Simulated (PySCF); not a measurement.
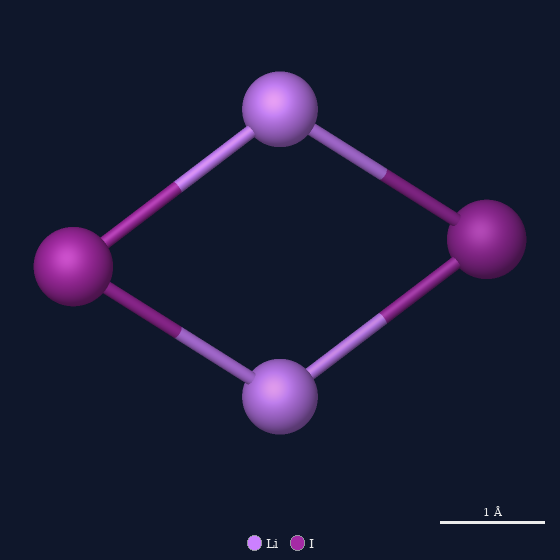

The picture shows a molecular structure as a ball-and-stick model.

The geometry was computed by an optimisation with PBE0/def2-TZVP with core potentials.

**What is the molecular formula?**

Li₂I₂, 4 atoms: 2 lithium and 2 iodine.

**How many bonds of each kind are drawn?**

4 I–Li. Sticks follow a distance rule.

More results for the same structure follow; atom numbers are the same in all pictures, views and colours differ.

**Charges**

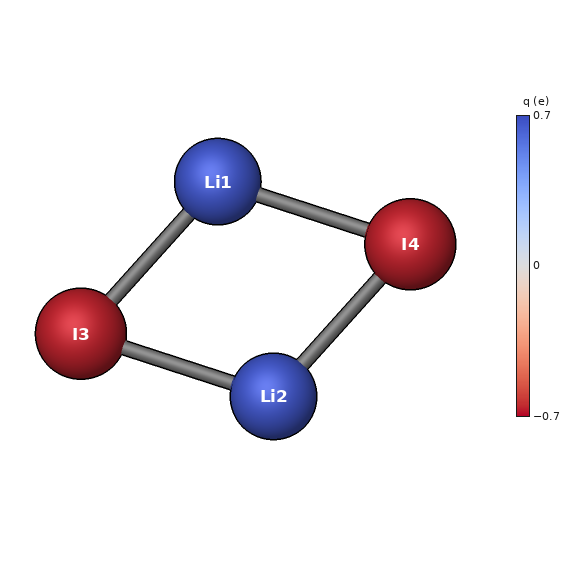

Atoms are coloured by their atomic polar tensor charges. Method: RKS-based PBE0, Li def2-TZVP, I def2-TZVP with ECP28; scalar-relativistic core potentials; density fitting (PySCF 2.14.0).

List the atomic polar tensor charges.

```csv
atom,value (e)
Li1,0.66
Li2,0.66
I3,−0.66
I4,−0.66
```

**Electronic properties**

Properties computed with RKS-based PBE0, Li def2-TZVP, I def2-TZVP with ECP28; scalar-relativistic core potentials; density fitting (PySCF 2.14.0).

**Give the dipole moment at this level.**

0.00 D.

**Estimate the ideal-gas entropy at 298 K (rigid rotor, harmonic).**

336.2 J/(mol K).

**Estimate the mean static polarisability.**

86.1 bohr³.

**What is the HOMO energy (Kohn–Sham orbital)?**

−7.08 eV.

**Thermal motion**

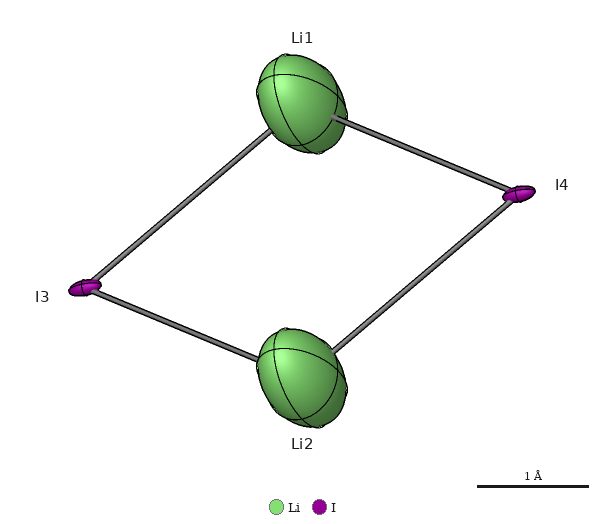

Displacement ellipsoids at the 50 % level, enlarged 3 times, from the internal vibrations of the free molecule (harmonic, no overall translation or rotation; no half-axis is drawn under 0.075 Å). Vibrations computed with RKS-based PBE0, Li def2-TZVP, I def2-TZVP with ECP28; scalar-relativistic core potentials; density fitting (PySCF 2.14.0). Temperature: 100 K.

**Which atom moves most?**

Li1, Li2, with U_eq = 0.0102 Å².

Give the displacement parameters, one line for each set of equivalent atoms.

```csv
atom,U_eq (Å²),rms amplitudes (Å)
"Li1, Li2",0.0102,"0.076, 0.089, 0.130"
"I3, I4",0.00041,"0.004, 0.007, 0.034"
```

Time and hardware: the PySCF run behind this (4 atoms in its input) needed 56 s of wall time on 4 threads of Arm Neoverse V1. The host was shared, so the time is rough.
